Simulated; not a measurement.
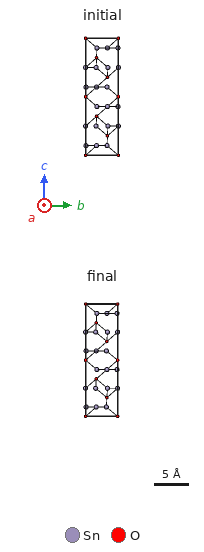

The structure of crystalline Sn3O (a generated structure, set up in R-3c) before (top) and after (bottom) a relaxation, at one scale.

A ball-and-stick model of the conventional cell (3 times the calculation's cell), seen along the a axis. Lengths and directions refer to the drawn axes.

Case: relaxed at 15 GPa.

These are results of DFT PBEsol, scalar-relativistic, plane waves, PAW, not measurements.

The input:
```yaml
crystal:
  lattice:
    - [2.8273238237, 1.6323561706, 5.82544059]
    - [-2.8273238237, 1.6323561706, 5.82544059]
    - [0.0, -3.2647123414, 5.8254405899]
  atoms:
    - { symbol: Sn, position: [0.0707246284, 0.4292753716, 0.75] }
    - { symbol: Sn, position: [0.75, 0.0707246284, 0.4292753716] }
    - { symbol: Sn, position: [0.4292753716, 0.75, 0.0707246284] }
    - { symbol: Sn, position: [0.9292753716, 0.5707246284, 0.25] }
    - { symbol: Sn, position: [0.25, 0.9292753716, 0.5707246284] }
    - { symbol: Sn, position: [0.5707246284, 0.25, 0.9292753716] }
    - { symbol: O, position: [0.5, 0.5, 0.5] }
    - { symbol: O, position: [0.0, 0.0, 0.0] }
basis:
  ecutwfc: 420
kpoints:
  mp_grid: { grid: [12, 12, 12] }
hamiltonian:
  xc: pbesol
scf:
  occupations: { method: fermi_dirac, width: 0.15 }
output:
  forces: true
  stress: true
  eigenvalues: true
relax:
  adjacent_minimum: "off"
  f_tol: 0.001
  max_steps: 60
  cell: { stress_tol: 0.02, p_target: 15.0 }
```

Run as
```bash
dft run input.yaml --threads 2 --pin off --max-ram 6144MiB --backend cpu --events-out ev --progress --plain --runs-dir out
```

**What changed between the two?**

The run was cut off at its time limit before the relaxation converged, so the last structure is only a point on the way. The largest moves relative to the cell, 0.026 Å, are those of Sn1, Sn2, Sn3, Sn4, Sn5 and Sn6. Sn1 goes along −a. O stays in place. The volume changes by −8.8 %, with a = b 5.655 → 5.515 Å (−2.5 %), c 17.476 → 16.759 Å (−4.1 %). Among the contacts that change: Sn1–Sn2 3.141 → 3.018 Å, Sn1–O7 2.411 → 2.349 Å. The space group stays R-3c (No. 167). After 3 geometry steps the energy has risen by 103 meV per atom. With the target pressure of 15 GPa, the enthalpy E + pV changes by −62.7 meV per atom. Pressure: 5.00 GPa at the start and 14.90 GPa at the end. Cost: 3.7 min on 2 threads of Arm Neoverse V2, on a shared host, peak memory 1.3 GiB.
